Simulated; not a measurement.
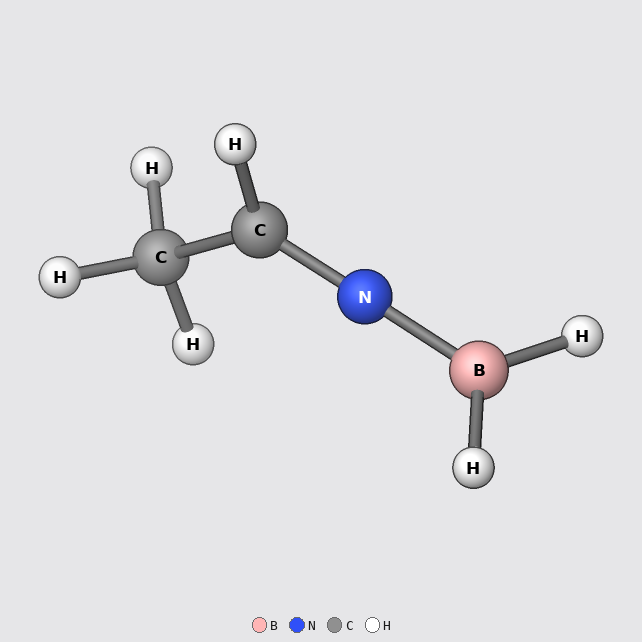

Starting geometry of the run.

Input file:

```yaml
crystal:
  periodic: [false, false, false]
  atoms:
    - {symbol: B, position_ang: [-0.595330, 1.668645, -1.099719]}
    - {symbol: N, position_ang: [-0.442329, 0.438635, -0.560171]}
    - {symbol: C, position_ang: [-0.288296, -0.686005, -0.054272]}
    - {symbol: C, position_ang: [0.726166, -1.012907, 0.991358]}
    - {symbol: H, position_ang: [0.032594, 1.953063, -2.079664]}
    - {symbol: H, position_ang: [-1.355431, 2.437169, -0.582940]}
    - {symbol: H, position_ang: [-0.930534, -1.512702, -0.383032]}
    - {symbol: H, position_ang: [1.395193, -1.799872, 0.630212]}
    - {symbol: H, position_ang: [1.310714, -0.133024, 1.256340]}
    - {symbol: H, position_ang: [0.230451, -1.404204, 1.884888]}
basis:
  gaussian: {orbitals: "6-31G*"}
hamiltonian: {xc: {name: PBE}}
md: {timestep: 1 fs, n_steps: 20, ensemble: nve, temperature: 500, initial_velocities: maxwell_boltzmann, seed: 128}
```

Command:

```sh
dft run in.yaml --threads 2 --pin off --events-out ev --progress --plain --max-ram 4352MiB
```

What the program printed (its end):

```
mean field -4331.92908873 eV, -159.1954577239 hartree, gradient 1.7e-5 eV, S^2 0.000000; 1 other end points of the search recorded, 0 dependent functions left out
the calculation of the forces begins
reference -4331.92911434 eV, -159.1954586649 hartree; 15, 15 occupied and 57, 57 virtual orbitals, 919 factors
md step    20: t =    20.00 fs  T =   282.9 K  F+E_penalty+E_count = -4331.92908873 eV  E_kin = 0.292537 eV  conserved = -4331.63655128 eV  (49 SCF iters)
Total energy: -4331.92911434 eV, -159.1954586649 hartree
Atom 0 at    -0.702089     1.692538    -1.172930 Å, force     0.013944    -1.030184     0.648578 eV/Å
Atom 1 at    -0.352610     0.526635    -0.489120 Å, force    -0.448238    -0.920964    -0.410173 eV/Å
Atom 2 at    -0.244614    -0.693037    -0.095973 Å, force     0.436678     1.265179     0.319963 eV/Å
Atom 3 at     0.711979    -1.093682     1.031144 Å, force     0.151089    -0.997142    -0.324755 eV/Å
Atom 4 at    -0.156942     1.836994    -2.256264 Å, force    -0.142774     0.324629     0.333700 eV/Å
Atom 5 at    -1.536521     2.420570    -0.624415 Å, force     0.477108    -0.208159    -0.439890 eV/Å
Atom 6 at    -0.890451    -1.513430    -0.483720 Å, force    -0.034377     0.388501    -0.061679 eV/Å
Atom 7 at     1.246126    -2.105610     0.807099 Å, force    -0.901676     1.366170     0.344892 eV/Å
Atom 8 at     1.497949    -0.307982     1.135117 Å, force    -0.474211    -0.322059     0.313705 eV/Å
Atom 9 at     0.069552    -1.222884     1.968608 Å, force     0.922456     0.134030    -0.724340 eV/Å
Dipole moment:     0.088599    -0.459750     0.229206 e Å
```

The run converged.

Run time: the run behind this (10 atoms in its input) took 19 s (wall time) on 2 threads of Arm Neoverse V2. The host was shared, so the time is rough. The program was a development build.
